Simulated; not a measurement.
# 1T-HgF2 bilayer (AA) in a perpendicular field, part 3 of 4

Aim: how the 1T-HgF2 bilayer (AA) screens a field along its normal, and what the field does to its bands. A positive field points along +c.

Plane-wave DFT, PBEsol-D3(BJ), built-in PAW (the session's first sound run).

So far, gap on the k-mesh (eV): step 3 (atoms held, field 0) 1.33; step 5 (field -0.1 V/Å) 1.29; step 6 (field 0.2 V/Å) 1.22; step 7 (field -0.2 V/Å) 1.22; step 8 (field 0.35 V/Å) 1.09.

## Step 9: Response, atoms held

This step: plane-wave DFT, PBEsol-D3(BJ), built-in PAW; response to a field along the normal, atoms held.

The dipoles give the slope, and the difference of two potentials shows where the field is screened.

Numbers from this step:

| Property | Result |
| --- | --- |
| equivalent conductor thickness p/(ε₀AE) | 5.095 Å |
| distance between the outer atoms | 5.908 Å |

The dipole of the cell by applied field:

```tsv
applied field (V/Å)	dipole of the cell (e·Å)
-0.200	-0.0638
-0.100	-0.0319
0.000	-8.5e-7
0.100	0.0319
0.200	0.0638
0.350	0.112
```

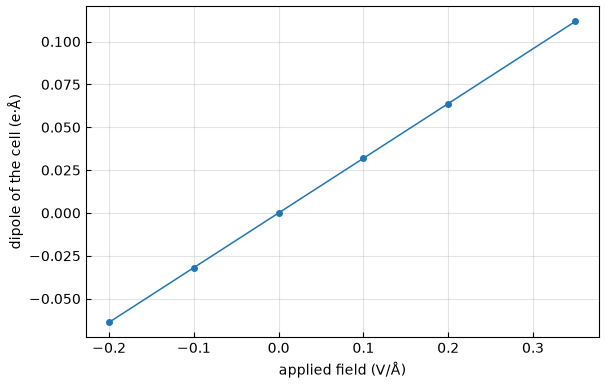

Dipole of the cell, plotted against applied field.

Local field over the applied field, running mean. From the potentials at -0.1 and 0.1 V/Å; running mean over 2.5 Å. Local field over applied field against z:

```tsv
z (Å)	local field over applied field
6	0.996
8	0.745
10	0.245
12	0.437
14	0.248
16	0.772
18	0.997
```

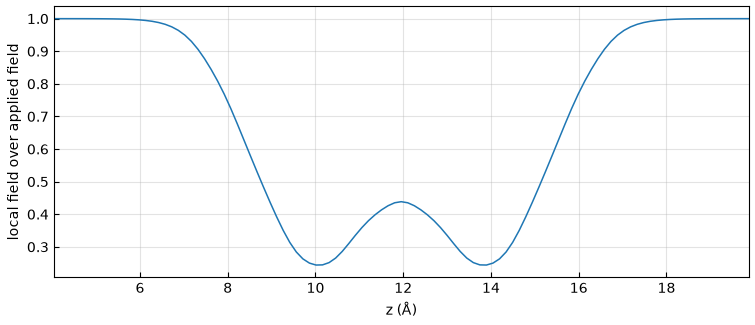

Local field over applied field against z.

The induced electron density oscillates, so the rows of the table below give means over windows of 2 Å about each position, cut where the curve ends. Its maxima inside the range that stand out by 2 % of the span (Å: e/Å³ per V/Å): 8.5: 0.00315, 9.1: 0.00289, 11.1: -0.00148, 12.4: 0.00198, 13.1: 0.00251, 15.1: -0.00195. Its minima: 8.8: 0.00195, 10.8: -0.00251, 11.5: -0.00198, 12.9: 0.00148, 14.8: -0.00289, 15.4: -0.00315.

Electrons, planar mean, per unit field. The induced electron density by z; means over each step:

```tsv
z (Å)	induced electron density (e/Å³ per V/Å)
6	3.7e-5
8	0.00170
10	8.1e-5
12	8.4e-5
14	-2.7e-4
16	-0.00160
18	-2.9e-5
```

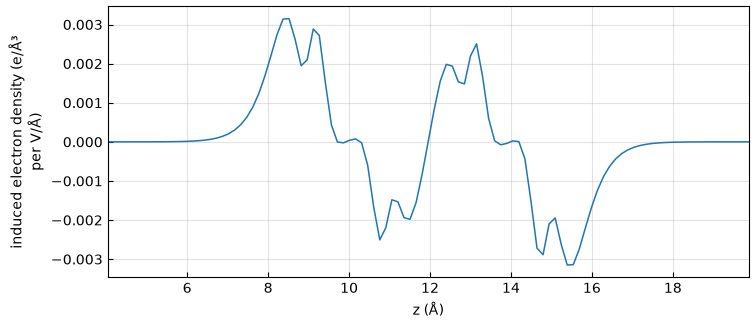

Induced electron density, plotted against z.

The smaller of the gaps on the path and on the k-mesh, counted as 0 under 0.03 eV. Table of gap by applied field:

```tsv
applied field (V/Å)	gap (eV)
-0.200	1.22
-0.100	1.29
0.000	1.33
0.100	1.29
0.200	1.22
0.350	1.09
```

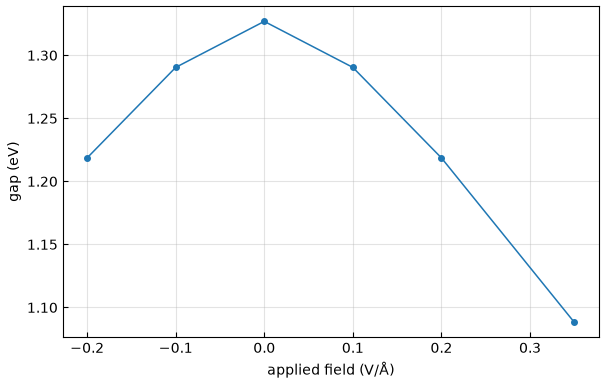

Gap, plotted against applied field.

By hand: between -0.1 and 0.1 V/Å the dipole changes by 0.06379 e·Å, a slope of 0.3189 e·Å²/V. A perfect conductor of thickness t has p = ε₀AEt, so t = 180.95 × 0.3189 / 11.327 = 5.10 Å (e/ε₀ = 180.95 V·Å, A in Å²).

The induced dipole is that of a conductor 5.10 Å thick.

## Step 10: Relaxing in the field, field 0.1 V/Å

This step: plane-wave DFT, PBEsol-D3(BJ), built-in PAW.

Now the atoms may follow the field. A weak field makes forces of meV/Å to tens of meV/Å, so the force tolerance is set well below the usual one.

The input, input.yaml:

```yaml
crystal:
  lattice:
    - [3.6164581123, 0.0, 0.0]
    - [-1.8082290561, 3.131944597, 0.0]
    - [0.0, 0.0, 23.9082307258]
  atoms:
    - { symbol: F, position: [0.6666666667, 0.3333333333, 0.3764393988] }
    - { symbol: Hg, position: [0.0, 0.0, 0.4181286572] }
    - { symbol: F, position: [0.3333333333, 0.6666666667, 0.4590087459] }
    - { symbol: F, position: [0.6666666667, 0.3333333333, 0.5409912541] }
    - { symbol: Hg, position: [0.0, 0.0, 0.5818713428] }
    - { symbol: F, position: [0.3333333333, 0.6666666667, 0.6235606012] }
kpoints:
  mp_grid: { grid: [12, 12, 1] }
hamiltonian:
  xc: pbesol
  dispersion: d3bj
scf:
  occupations: { method: fermi_dirac, width: 0.02585 }
  convergence: { dr2_threshold: 1.0e-10 }
efield:
  axis: 3
  dipole_correction: true
  ramp_position: 0.97
  ramp_width: 0.06
  amplitude: 0.1
relax:
  f_tol: 0.001
  max_steps: 60
output:
  write_potential: true
  write_density: true
  volumetric_format: npy
```

Started as:

```bash
$ dft run input.yaml --threads 4 --pin off --max-ram 6144MiB --backend cpu --events-out ev --progress --plain --runs-dir out
```

Numbers of over 12 decimals in the logs are rounded to 6 here.

What it wrote:

```text
[...]
Crystal: 6 atoms, lattice volume = 270.798 Å³
Basis set: ecut = 420 eV, 5203 PW (Γ), exchange–correlation on 50×50×320 points (8 copies of the dense FFT grid, shifted against one another)
Bands: 41, of which v1, the nominal top of the filled ones, is band 34 counted from 1 (33 counted from 0)
Symmetry: 6 space group operations
k-points: 19 of 144 (time reversal used)
[...]
SCF iter   1: F=—  HF=-30538.262411 eV  |F-HF|=—  |Δ(HF+E_count)|=         —  Δρ=5.98e-2  dr2=1.03e1  ethr=3.10e-3  p=0.044 e·Å  D=2.92e-2 V/Å  ΔV_dip=-0.70 eV  dr2_dipole=4.21e-4  V_vac-E_F(+/−)=7.96/6.54 eV  ⟨swp⟩=7.7  Hψ=3262  notcnv=0
[...]
SCF iter  13: F=-30535.135987 eV  HF=-30535.135987 eV  |F-HF|=3.64e-12  |Δ(HF+E_count)|=  4.77e-10  Δρ=7.87e-8  dr2=1.52e-11  ethr=1.00e-12  p=0.032 e·Å  D=2.13e-2 V/Å  ΔV_dip=-0.51 eV  dr2_dipole=1.18e-14  V_vac-E_F(+/−)=8.09/6.49 eV  ⟨swp⟩=7.0  Hψ=4016  notcnv=0
SCF 1 converged in 13 iterations: F = -30535.135987 eV  dr2 = 1.52e-11
[...]
relax step   1: F+E_penalty+E_count = -30535.13598685 eV  Δ(F+E_penalty+E_count) = +0.000e0 eV  max|allowed force component| = 5.815e-2 eV/Å  Δτ_max = 0.0000 Å  (13 SCF iters, accepted)
[...]
SCF iter   9: F=-30535.136417 eV  HF=-30535.136417 eV  |F-HF|=2.36e-10  |Δ(HF+E_count)|=  1.82e-10  Δρ=1.80e-7  dr2=8.12e-11  ethr=1.00e-12  p=0.040 e·Å  D=2.66e-2 V/Å  ΔV_dip=-0.64 eV  dr2_dipole=1.48e-14  V_vac-E_F(+/−)=8.04/6.56 eV  ⟨swp⟩=6.0  Hψ=4384  notcnv=0
SCF 2 converged in 9 iterations: F = -30535.136417 eV  dr2 = 8.12e-11
relax step   2: F+E_penalty+E_count = -30535.13641730 eV  Δ(F+E_penalty+E_count) = -4.304e-4 eV  max|allowed force component| = 5.571e-3 eV/Å  Δτ_max = 0.0056 Å  (9 SCF iters, accepted)
SCF iter   1: F=—  HF=-30535.136435 eV  |F-HF|=—  |Δ(HF+E_count)|=         —  Δρ=4.16e-5  dr2=8.28e-6  ethr=1.69e-7  p=0.040 e·Å  D=2.66e-2 V/Å  ΔV_dip=-0.64 eV  dr2_dipole=2.47e-6  V_vac-E_F(+/−)=8.04/6.56 eV  ⟨swp⟩=2.1  Hψ=1414  notcnv=0  defer=40
[...]
SCF iter   7: F=-30535.136422 eV  HF=-30535.136422 eV  |F-HF|=1.46e-10  |Δ(HF+E_count)|=  5.78e-10  Δρ=1.41e-7  dr2=5.10e-11  ethr=1.00e-12  p=0.041 e·Å  D=2.71e-2 V/Å  ΔV_dip=-0.65 eV  dr2_dipole=6.51e-13  V_vac-E_F(+/−)=8.03/6.57 eV  ⟨swp⟩=7.2  Hψ=4106  notcnv=0
SCF 3 converged in 7 iterations: F = -30535.136422 eV  dr2 = 5.10e-11
[...]
relax step   3: F+E_penalty+E_count = -30535.13642165 eV  Δ(F+E_penalty+E_count) = -4.351e-6 eV  max|allowed force component| = 2.699e-4 eV/Å  Δτ_max = 0.0007 Å  (7 SCF iters, accepted)
[...]
the band table was solved once a step of the walk had ended and its energy, with any forces and stress, was formed, with the checks that follow a solve (4269 applications of the Hamiltonian). They found nothing against the state; the energy, forces and stress were not computed again (output.eigenvalues in the input reference)
[...]
SCF converged after 7 iterations
Free energy (F): -30535.136422 eV
[...]
Internal energy: -30535.136422 eV  (E = F + TS)
E sigma→0 (E₀):  -30535.136422 eV
Fermi energy:    -2.527722 eV
Dipole field:    D = 0.027116 V/Å  (p = 0.040579 e·Å, saw-weighted, corrected)
Work function:   not extracted (applied field tilts the vacuum); planar V_es + V_field profile in the machine report
[...]
--- Forces (eV/Å), atoms counted from 1 ---
  atom   1  F      0.00000000     0.00000000    -0.00019869
  atom   2  Hg     0.00000000     0.00000000    -0.00002703
  atom   3  F     -0.00000000    -0.00000000     0.00026951
  atom   4  F      0.00000000     0.00000000     0.00010095
  atom   5  Hg    -0.00000000    -0.00000000    -0.00001583
  atom   6  F     -0.00000000    -0.00000000    -0.00013146
  max |Σ_I F_I| component: 2.55e-6 eV/Å
--- Band table (eV; the first three rows and the last of 19) ---
  k-point 0: bands = [... 30 lower, -3.3339, -3.3339, -3.2045, -3.2045, -1.8891, -0.8704, 2.9225, 4.0149, ... 3 higher]
  k-point 1: bands = [... 30 lower, -3.4333, -3.3669, -3.3339, -3.2329, -1.6750, -0.7373, 3.0595, 4.1291, ... 3 higher]
  k-point 2: bands = [... 30 lower, -3.7081, -3.6138, -3.4428, -3.3006, -1.1116, -0.3643, 3.4288, 4.4523, ... 3 higher]
  k-point 18: bands = [... 30 lower, -4.1409, -4.1196, -3.8369, -3.8348, 1.5782, 1.8511, 5.6914, 6.5284, ... 3 higher]
--- Relaxed structure (3 steps of the walk, 3 accepted, 0 SCFs on fresh bases) ---
  F+E_penalty+E_count = -30535.13642165 eV   max|allowed force component| = 2.699e-4 eV/Å
  atoms:
    - { symbol: F, position: [0.666667, 0.333333, 0.376365] }
    - { symbol: Hg, position: [0, 0, 0.418372] }
    - { symbol: F, position: [0.333333, 0.666667, 0.458939] }
    - { symbol: F, position: [0.666667, 0.333333, 0.540860] }
    - { symbol: Hg, position: [0, 0, 0.582046] }
    - { symbol: F, position: [0.333333, 0.666667, 0.623417] }
```

The job ended after 8.6 s (4 threads of Intel Xeon Platinum 8488C (Sapphire Rapids), shared host; peak memory 0.67 GiB).

Step by step:

```tsv
step	energy less that of the first step (eV)	largest force component (eV/Å)
1	0.0000	0.0582
2	-0.0004	0.0056
3	-0.0004	0.0003
```

The run keeps the 6 symmetry operations that it works with, so distortions that break them were not tested.

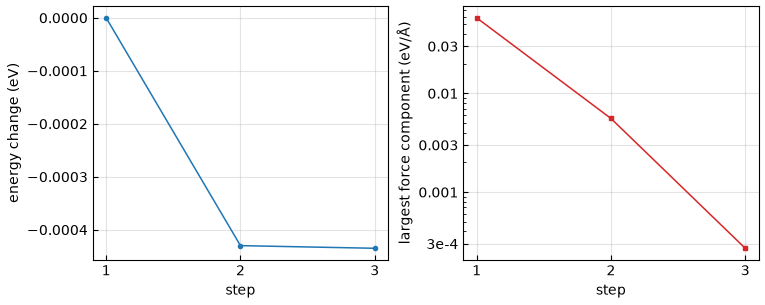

Energy and largest force along the relaxation.

The relaxed structure:

```xyz
6
Lattice="3.6165 0.0000 0.0000 -1.8082 3.1319 0.0000 0.0000 0.0000 23.9082" Properties=species:S:1:pos:R:3
F     1.8082    1.0440    8.9982
Hg    0.0000    0.0000   10.0025
F     0.0000    2.0880   10.9724
F     1.8082    1.0440   12.9310
Hg    0.0000    0.0000   13.9157
F     0.0000    2.0880   14.9048
```

This step gave:

```
gap on the k-mesh       : 1.315 eV
dipole along the normal : 0.04058 e·Å
```

The relaxation took 3 steps and lowered the energy by 4.3e-4 eV; the largest force on the free atoms ends at 2.7e-4 eV/Å.

The dipole is 0.0406 e·Å, and the gap on the mesh 1.315 eV.

## Step 11: Relaxing in the field, field -0.1 V/Å

The opposite sign, again from the field-free geometry; the difference of the two cancels what relaxes without a field.

input.yaml, as its differences from that of step 10:

```diff
@@ -25,3 +25,3 @@
   ramp_width: 0.06
-  amplitude: 0.1
+  amplitude: -0.1
 relax:
```

What it wrote:

```text
[...]
Crystal: 6 atoms, lattice volume = 270.798 Å³
Basis set: ecut = 420 eV, 5203 PW (Γ), exchange–correlation on 50×50×320 points (8 copies of the dense FFT grid, shifted against one another)
Bands: 41, of which v1, the nominal top of the filled ones, is band 34 counted from 1 (33 counted from 0)
Symmetry: 6 space group operations
k-points: 19 of 144 (time reversal used)
[...]
F+E_penalty+E_count = -30535.13642165 eV   max|allowed force component| = 2.694e-4 eV/Å
  atoms:
    - { symbol: F, position: [0.666667, 0.333333, 0.376583] }
    - { symbol: Hg, position: [0, 0, 0.417954] }
    - { symbol: F, position: [0.333333, 0.666667, 0.459140] }
    - { symbol: F, position: [0.666667, 0.333333, 0.541061] }
    - { symbol: Hg, position: [0, 0, 0.581628] }
    - { symbol: F, position: [0.333333, 0.666667, 0.623635] }
[key lines of the parts left out:]
SCF converged after 7 iterations
Free energy (F): -30535.136422 eV
Fermi energy:    -2.527722 eV
Dipole field:    D = -0.027116 V/Å  (p = -0.040579 e·Å, saw-weighted, corrected)
```

The job ended after 8.5 s (4 threads; peak memory 0.67 GiB; 32 s of CPU time).

Step by step:

```tsv
step	energy less that of the first step (eV)	largest force component (eV/Å)
1	0.0000	0.0582
2	-0.0004	0.0056
3	-0.0004	0.0003
```

The run keeps the 6 symmetry operations that it works with, so distortions that break them were not tested.

Final coordinates:

```cif
data_structure
_symmetry_space_group_name_H-M 'P 1'
_symmetry_Int_Tables_number 1
_cell_length_a 3.6165
_cell_length_b 3.6165
_cell_length_c 23.9082
_cell_angle_alpha 90.000
_cell_angle_beta 90.000
_cell_angle_gamma 120.000
_cell_volume 270.80
loop_
_atom_site_label
_atom_site_type_symbol
_atom_site_fract_x
_atom_site_fract_y
_atom_site_fract_z
_atom_site_occupancy
F1 F 0.66667 0.33333 0.37658 1
Hg2 Hg 0.00000 0.00000 0.41795 1
F3 F 0.33333 0.66667 0.45914 1
F4 F 0.66667 0.33333 0.54106 1
Hg5 Hg 0.00000 0.00000 0.58163 1
F6 F 0.33333 0.66667 0.62363 1
```

Numbers from this step:

| Item | Value |
| --- | --- |
| dipole along the normal | -0.04058 e·Å |

The relaxation took 3 steps and lowered the energy by 4.3e-4 eV; the largest force on the free atoms ends at 2.7e-4 eV/Å.

The dipole is -0.0406 e·Å, and the gap on the mesh 1.315 eV.

## Step 12: Response, atoms relaxed

This step: plane-wave DFT, PBEsol-D3(BJ), built-in PAW; response to a field along the normal, atoms relaxed.

The same analysis on the two relaxed runs holds the ionic part too; their mesh is coarser, so small differences from the held value can come from that.

Numbers from this step:

```
equivalent conductor thickness p/(ε₀AE) : 6.483 Å
distance between the outer atoms        : 5.907 Å
```

Dipole of the cell against applied field:

```tsv
applied field (V/Å)	dipole of the cell (e·Å)
-0.1000	-0.0406
0.1000	0.0406
```

The local field over applied field oscillates, so the rows of the table below give means over windows of 1.94 Å about each position, cut where the curve ends. Its maxima inside the range that stand out by 2 % of the span (Å: value): 8.1: 1.05, 10.0: 0.0269, 12.0: 1.09, 13.9: 0.0269, 15.8: 1.05. Its minima: 7.3: 0.820, 9.4: -0.278, 10.6: -0.315, 13.3: -0.315, 14.5: -0.278, 16.6: 0.820.

Local field over the applied field, running mean. From the potentials at -0.1 and 0.1 V/Å; running mean over 2.5 Å. Local field over applied field against z; means over each step:

```tsv
z (Å)	local field over applied field
5.00	0.999
6.94	0.932
8.88	0.308
10.82	0.0871
12.76	0.256
14.70	0.141
16.64	0.937
18.58	0.998
```

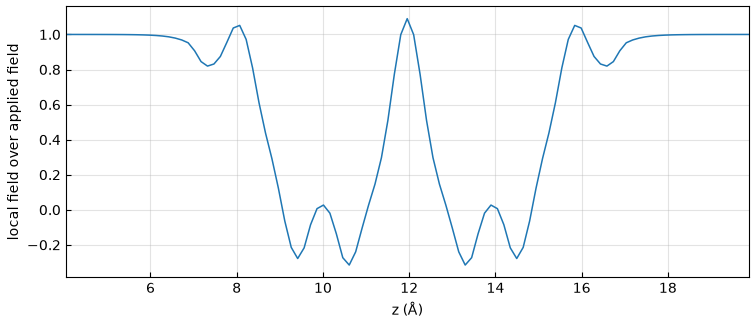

Local field over applied field, plotted against z.

The induced electron density oscillates, so the rows of the table below give means over windows of 1.79 Å about each position, cut where the curve ends. Its maxima inside the range that stand out by 2 % of the span (Å: e/Å³ per V/Å): 8.7: 0.0340, 10.5: 0.137, 12.6: 0.0291, 14.3: 0.136. Its minima: 9.6: -0.136, 11.4: -0.0291, 13.4: -0.137, 15.2: -0.0340.

Electrons, planar mean, per unit field. Induced electron density against z; means over each step:

```tsv
z (Å)	induced electron density (e/Å³ per V/Å)
4.93	1.5e-6
6.72	2.4e-4
8.51	-0.00894
10.30	0.0167
12.09	-5.8e-4
13.88	-0.00115
15.67	-0.00619
17.46	-1.1e-4
19.25	-8.3e-7
```

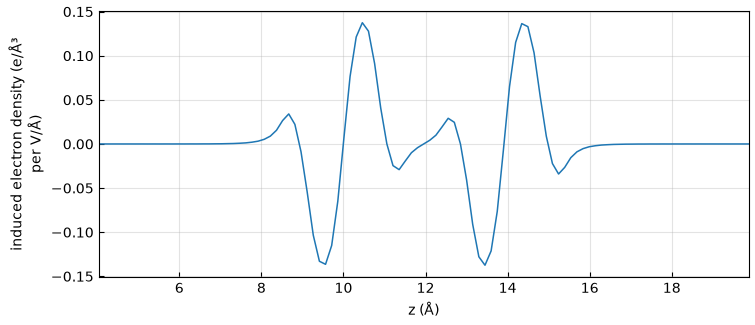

Induced electron density, plotted against z.

The induced dipole is that of a conductor 6.48 Å thick.

## Step 13: Same geometry, cutoff 420 eV, functional LDA

This step: plane-wave DFT, LDA, built-in PAW.

The geometry is kept and the functional is LDA; other changes against the main runs: SCF threshold 1.0e-10 → 1.0e-09 eV, k-mesh 18×18×1 → 12×12×1 and no dispersion term, which doesn't act on the electrons.

input.yaml, as its differences from that of step 11:

```diff
@@ -15,7 +15,6 @@
 hamiltonian:
-  xc: pbesol
-  dispersion: d3bj
+  xc: lda
 scf:
   occupations: { method: fermi_dirac, width: 0.02585 }
-  convergence: { dr2_threshold: 1.0e-10 }
+  convergence: { dr2_threshold: 1.0e-09 }
 efield:
@@ -25,6 +24,3 @@
   ramp_width: 0.06
-  amplitude: -0.1
-relax:
-  f_tol: 0.001
-  max_steps: 60
+  amplitude: 0.1
 output:
```

What it wrote:

```text
[...]
Crystal: 6 atoms, lattice volume = 270.798 Å³
Basis set: ecut = 420 eV, 5203 PW (Γ)
Bands: 41, of which v1, the nominal top of the filled ones, is band 34 counted from 1 (33 counted from 0)
Symmetry: 6 space group operations
k-points: 19 of 144 (time reversal used)
[...]
SCF iter   1: F=—  HF=-30219.442330 eV  |F-HF|=—  |Δ(HF+E_count)|=         —  Δρ=5.79e-2  dr2=9.82e0  ethr=3.10e-3  p=0.044 e·Å  D=2.92e-2 V/Å  ΔV_dip=-0.70 eV  dr2_dipole=4.20e-4  V_vac-E_F(+/−)=8.19/6.77 eV  ⟨swp⟩=7.7  Hψ=3274  notcnv=0
[...]
SCF iter  12: F=-30216.376731 eV  HF=-30216.376731 eV  |F-HF|=2.40e-10  |Δ(HF+E_count)|=  8.88e-10  Δρ=2.28e-7  dr2=1.11e-10  ethr=1.47e-12  p=0.032 e·Å  D=2.14e-2 V/Å  ΔV_dip=-0.51 eV  dr2_dipole=4.61e-14  V_vac-E_F(+/−)=8.45/6.85 eV  ⟨swp⟩=13.1  Hψ=2580  notcnv=0
SCF 1 converged in 12 iterations: F = -30216.376731 eV  dr2 = 1.11e-10
[...]
SCF converged after 12 iterations
Free energy (F): -30216.376731 eV
[...]
Internal energy: -30216.376731 eV  (E = F + TS)
E sigma→0 (E₀):  -30216.376731 eV
Fermi energy:    -2.868012 eV
Dipole field:    D = 0.021415 V/Å  (p = 0.032048 e·Å, saw-weighted, corrected)
Work function:   not extracted (applied field tilts the vacuum); planar V_es + V_field profile in the machine report
[...]
--- Band table (eV; the first three rows and the last of 19) ---
  k-point 0: bands = [... 30 lower, -3.6629, -3.6629, -3.4900, -3.4900, -2.2836, -1.2553, 2.4991, 3.7233, ... 3 higher]
  k-point 1: bands = [... 30 lower, -3.7677, -3.6957, -3.6172, -3.5193, -2.0693, -1.1224, 2.6373, 3.8447, ... 3 higher]
  k-point 2: bands = [... 30 lower, -4.0447, -3.9002, -3.7714, -3.5887, -1.5065, -0.7502, 3.0082, 4.1820, ... 3 higher]
  k-point 18: bands = [... 30 lower, -4.4604, -4.4497, -4.1480, -4.1279, 1.1610, 1.4555, 5.2276, 6.0538, ... 3 higher]
```

It took 4.3 s on 4 threads; peak memory 0.65 GiB; 16 s of CPU time.

Numbers from this step:

* dipole along the normal: 0.03205 e·Å

The dipole is 0.0320 e·Å.

## Step 14: Same geometry, cutoff 420 eV, functional LDA (run 2)

The same run in the opposite field.

input.yaml, as its differences from that of step 13:

```diff
@@ -24,3 +24,3 @@
   ramp_width: 0.06
-  amplitude: 0.1
+  amplitude: -0.1
 output:
```

What it wrote:

```text
[...]
Crystal: 6 atoms, lattice volume = 270.798 Å³
Basis set: ecut = 420 eV, 5203 PW (Γ)
Bands: 41, of which v1, the nominal top of the filled ones, is band 34 counted from 1 (33 counted from 0)
Symmetry: 6 space group operations
k-points: 19 of 144 (time reversal used)
[...]
k-point 0: bands = [... 30 lower, -3.6629, -3.6629, -3.4900, -3.4900, -2.2836, -1.2553, 2.4991, 3.7233, ... 3 higher]
  k-point 1: bands = [... 30 lower, -3.7677, -3.6957, -3.6172, -3.5193, -2.0693, -1.1224, 2.6373, 3.8447, ... 3 higher]
  k-point 2: bands = [... 30 lower, -4.0447, -3.9002, -3.7714, -3.5887, -1.5065, -0.7502, 3.0082, 4.1820, ... 3 higher]
  k-point 18: bands = [... 30 lower, -4.4604, -4.4497, -4.1480, -4.1279, 1.1610, 1.4555, 5.2276, 6.0538, ... 3 higher]
[key lines of the parts left out:]
SCF converged after 12 iterations
Free energy (F): -30216.376731 eV
Fermi energy:    -2.868011 eV
Dipole field:    D = -0.021415 V/Å  (p = -0.032048 e·Å, saw-weighted, corrected)
```

Run time: 4.3 s. Hardware: 4 threads; peak memory 0.67 GiB.

The dipole is -0.0320 e·Å.

## Step 15: Response at this level

This step: plane-wave DFT, LDA, built-in PAW; response to a field along the normal, atoms held.

The two signs of the field give the slope at this level.

Numbers from this step:

- equivalent conductor thickness p/(ε₀AE): 5.120 Å
- distance between the outer atoms: 5.908 Å

The induced dipole is that of a conductor 5.12 Å thick.

(Continued in part 4 of 4.)

[Logs are printed without paths, hosts, clocks, repeated set-up lines and the standing remarks that a program may print on its own settings, such as how far it seeks lower states.]

[Hosts, paths, dates, database ids (printed as entryN), source tags and the programs' standing remarks are cut or masked in the printed files.]

[Maps of the electrostatic potential energy from the program leave out the sawtooth potential of an applied field or a dipole correction, so their vacuum need not be flat; planar profiles and work functions include it.]
